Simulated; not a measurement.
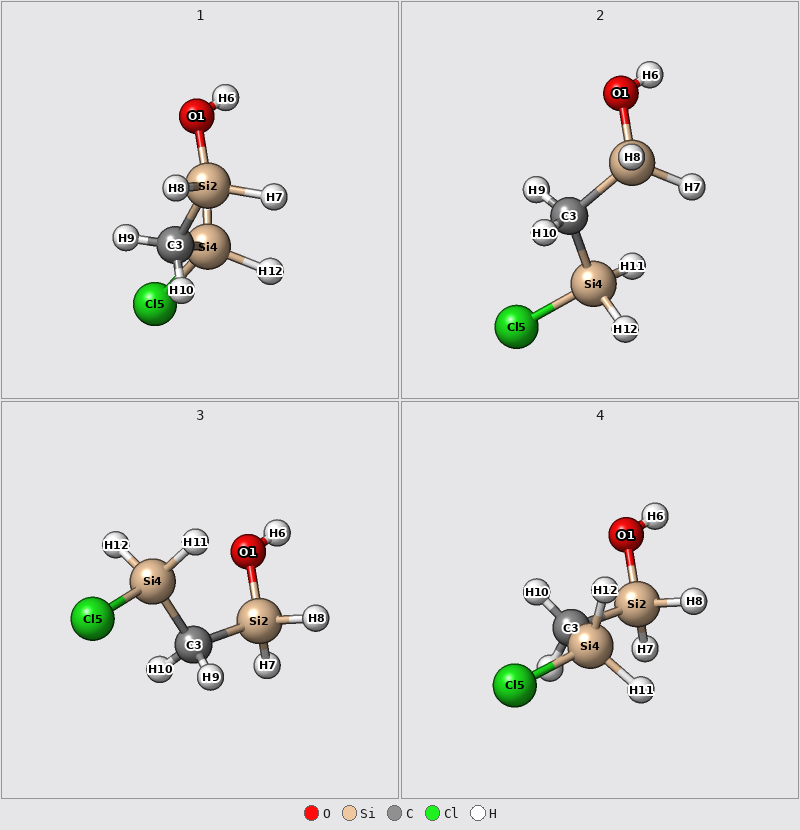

CH7ClOSi2, SMILES O[SiH2]C[SiH2]Cl. First axis: dihedral O1–Si2–C3–Si4. Second axis: dihedral H6–O1–Si2–C3. Nothing is relaxed (all other coordinates rigid). The grid has 12 × 12 points. Points are written as (first, second). All energies are given in kJ/mol relative to the lowest grid point. All numbers below come from an electronic-structure code, RHF/def2-SVP.

The numbered pictures are structures from this grid.

Which is the most stable, and how do the others follow?

Answer. 3, at (−30°, −180°): 0.0 kJ/mol; 1, at (60°, −90°): 4.1 kJ/mol; 4, at (−120°, −180°): 7.7 kJ/mol; 2, at (120°, −120°): 9.5 kJ/mol.

The map, with the structures marked:

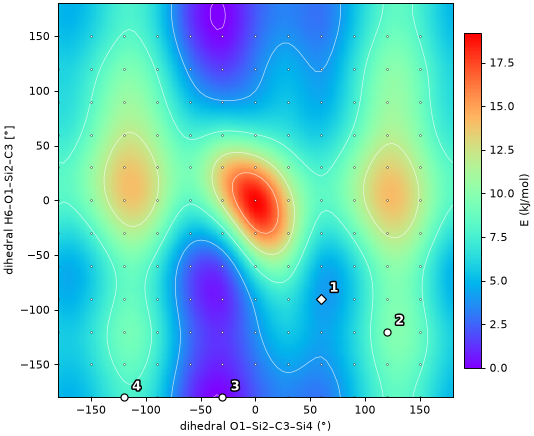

Drawn: a smooth colour map with a few white contour lines, dots at the grid points. Between grid points the surface is interpolated.

The run behind this (12 atoms in its input) took 9.6 min (wall time) on one thread of Arm Neoverse V1. The host was shared with other jobs. The program was a development build.
